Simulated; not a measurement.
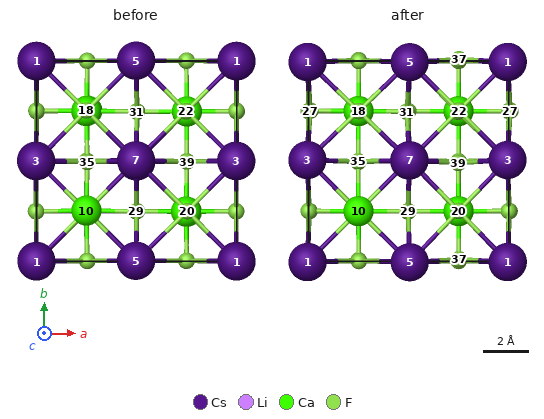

The structure of a defect cell of composition Cs8LiCa6F24 before (left) and after (right) a relaxation, at one scale.

Style: ball-and-stick. Shown: the cell of the calculation, along the c axis.

Computed with DFT, PBEsol, PAW, plane waves.

Input file:
```yaml
crystal:
  lattice:
    - [8.988828, 0.000000, 0.000000]
    - [0.000000, 8.988828, 0.000000]
    - [0.000000, 0.000000, 8.988828]
  atoms:
    - { symbol: Cs, position: [0.000013, 0.997466, 0.998809] }
    - { symbol: Cs, position: [0.999298, 0.001148, 0.501809] }
    - { symbol: Cs, position: [0.998996, 0.498818, 0.997600] }
    - { symbol: Cs, position: [0.997483, 0.501943, 0.499646] }
    - { symbol: Cs, position: [0.498506, 0.001946, 0.998450] }
    - { symbol: Cs, position: [0.496540, 0.000935, 0.500751] }
    - { symbol: Cs, position: [0.497319, 0.504049, 0.996603] }
    - { symbol: Cs, position: [0.499251, 0.497166, 0.501627] }
    - { symbol: Li, position: [0.247022, 0.247904, 0.248538], spin: 0.077 }
    - { symbol: Ca, position: [0.249659, 0.252459, 0.750093] }
    - { symbol: Ca, position: [0.253808, 0.752249, 0.248811] }
    - { symbol: Ca, position: [0.249149, 0.749597, 0.747334] }
    - { symbol: Ca, position: [0.751383, 0.246193, 0.247442] }
    - { symbol: Ca, position: [0.747405, 0.247775, 0.748316] }
    - { symbol: Ca, position: [0.751858, 0.747645, 0.250516] }
    - { symbol: F, position: [0.250783, 0.249285, 0.005531], spin: 0.077 }
    - { symbol: F, position: [0.248216, 0.249125, 0.498094], spin: 0.077 }
    - { symbol: F, position: [0.249678, 0.752435, 0.000926] }
    - { symbol: F, position: [0.248588, 0.749679, 0.498837] }
    - { symbol: F, position: [0.753933, 0.249506, 0.001396] }
    - { symbol: F, position: [0.749775, 0.245917, 0.498503] }
    - { symbol: F, position: [0.748633, 0.749444, 0.000422], spin: 0.077 }
    - { symbol: F, position: [0.748651, 0.747485, 0.500545], spin: 0.077 }
    - { symbol: F, position: [0.997039, 0.249654, 0.255440], spin: 0.077 }
    - { symbol: F, position: [0.998323, 0.248176, 0.748980] }
    - { symbol: F, position: [0.001051, 0.748057, 0.251367] }
    - { symbol: F, position: [0.999260, 0.751502, 0.747752], spin: 0.077 }
    - { symbol: F, position: [0.501847, 0.249568, 0.251140], spin: 0.077 }
    - { symbol: F, position: [0.499353, 0.248001, 0.751250] }
    - { symbol: F, position: [0.503803, 0.746701, 0.249401] }
    - { symbol: F, position: [0.500734, 0.747267, 0.752965], spin: 0.077 }
    - { symbol: F, position: [0.252309, 0.000822, 0.248295], spin: 0.077 }
    - { symbol: F, position: [0.253807, 0.000496, 0.747172] }
    - { symbol: F, position: [0.251520, 0.501387, 0.252649], spin: 0.077 }
    - { symbol: F, position: [0.254073, 0.494961, 0.751557] }
    - { symbol: F, position: [0.748932, 0.000903, 0.247697] }
    - { symbol: F, position: [0.750797, 0.001730, 0.746661], spin: 0.077 }
    - { symbol: F, position: [0.750730, 0.498866, 0.248007] }
    - { symbol: F, position: [0.751433, 0.497180, 0.752790], spin: 0.077 }
  symmetry: { detect: false }
kpoints:
  mp_grid: { grid: [1, 1, 1], shift: [0.25, 0.25, 0.25] }
hamiltonian:
  xc: pbesol
magnetization:
  spin_polarized: true
scf:
  occupations: { method: fermi_dirac, width: 0.01 }
relax:
  f_tol: 0.03
  max_steps: 80
  escape_saddle: false
  adjacent_minimum: "off"
output:
  forces: true
  eigenvalues: true
  populations: true
```

Run as
```bash
dft run in.yaml --threads 8 --pin off --max-ram 118750MiB --runs-dir r --events-out ev --progress --plain --backend cuda --devices 0,
```

Summarise the run.

The energy falls by 0.215 eV per cell of the calculation in 3 geometry steps. Largest force component: 0.51 eV/Å at the start, 0.013 eV/Å at the end. Cs6 moves most: 0.11 Å along [2 −2 1]. By element the largest moves are Cs 0.11 Å, F 0.10 Å, Ca 0.04 Å, Li 0.02 Å. The cell doesn't change. Among the contacts that change: Cs5–F16 3.147 → 3.257 Å, Cs2–F24 3.146 → 3.254 Å, Cs6–F31 3.216 → 3.113 Å, Cs6–F23 3.213 → 3.112 Å. Among the angles between lasting bonds that change: Cs2–F27–Cs3 179.9° → 175.1°, Cs6–F31–Ca12 88.0° → 92.3°, Cs3–F39–Cs8 179.7° → 175.6°.

Cost: the PBEsol relaxation behind this (39 atoms in its input) took 10 s of wall time on one NVIDIA GB300 GPU, with 8 threads of Arm Neoverse V2. The host was shared with other jobs. The program was a development build.
